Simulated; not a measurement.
# The band structure of 1T-SnO₂ 3 layers

1T-SnO₂ 3 layers, a = 3.214 Å in the plane. The plot shows bands calculated with the PBE functional and spin–orbit coupling (a plane-wave cutoff of 420 eV and 12 × 12 × 1 k-points). Zero is the top of the valence band.

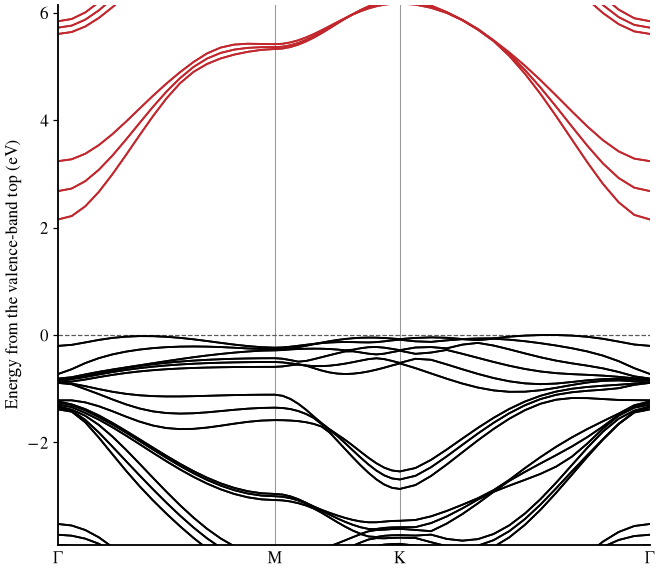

## Exercises

1. Where on the path is the highest filled state?
2. Where is the bottom of the conduction band?
3. Is the gap on this path direct, and how large is it?

## Answers

1. Between Γ and K (about 38 % of the way from Γ).
2. At Γ.
3. Indirect, 2.15 eV; the smallest vertical gap is 2.35 eV.

Gaps from PBE tend to fall short of measured ones, often by a third or more.

Measured cost: 77 s on 4 threads of AMD EPYC 9R14 (Zen 4), shared host (SCF and bands, PBE, spin-orbit, SnO2, 9 atoms, k-mesh 12×12×1, cutoff 420 eV).
